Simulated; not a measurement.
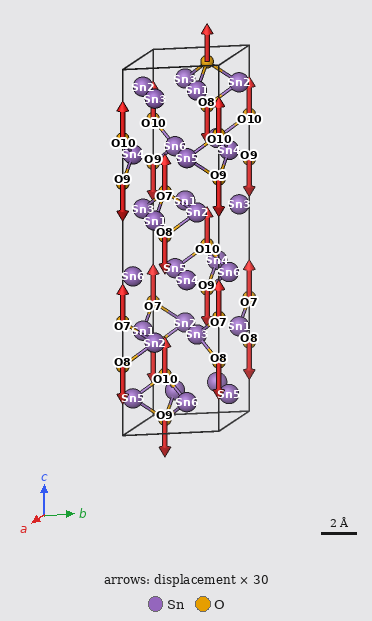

A relaxation of solid Sn3O2 (built on the corundum_167 type) (coarse preliminary run). The starting structure is drawn; red arrows show the displacements (the part carried along by the change of the cell is left out), magnified 30 times.

The picture is a ball-and-stick view of the conventional cell (3 times the calculation's cell), seen slightly off an axis. Lengths and directions refer to the drawn axes.

Case: anti-corundum type (R-3c, No. 167).

Method: DFT PBE, scalar-relativistic, plane waves, PAW. Settings: plane-wave cutoff 420 eV; k-point mesh 6 × 6 × 6; occupations gaussian; smearing width 0.1 eV; no spin polarisation; cell and atoms relaxed; force threshold 0.04 eV/Å; at most 70 steps.

Describe the change and its energy.

Over 3 accepted moves (5 points after the start) the energy falls by 7.2 meV per atom. The largest force component goes from 0.24 to 0.016 eV/Å. The pressure goes from 0.94 to −0.04 GPa. The line search rejected the trial step at point 1 of the run, counted from 0. At 1 point the geometry stayed and the basis and grid were re-selected for the new cell (energy shift of less than 0.05 meV per atom at most each time). The largest moves relative to the cell, 0.076 Å, are those of O7, O8, O9 and O10. O7 goes along +c. By element the largest moves are O 0.076 Å, Sn 0.010 Å. The volume changes by −0.7 %, with a = b 5.626 → 5.706 Å (+1.4 %), c 21.458 → 20.724 Å (−3.4 %). Some distances before and after: Sn1–O7 2.278 → 2.310 Å. The space group stays R-3c (No. 167).

Run time: the PBE cell relaxation behind this (10 atoms in its input) took 2.7 min of wall time on one thread of Intel Xeon Platinum 8375C (Ice Lake), with a peak memory of 0.72 GiB. The command was `dft run input.yaml --threads 1 --pin off --max-ram 2560MiB --backend cpu --events-out ev --progress --plain --runs-dir out`. The host was shared, so the time is rough. The program was a development build.
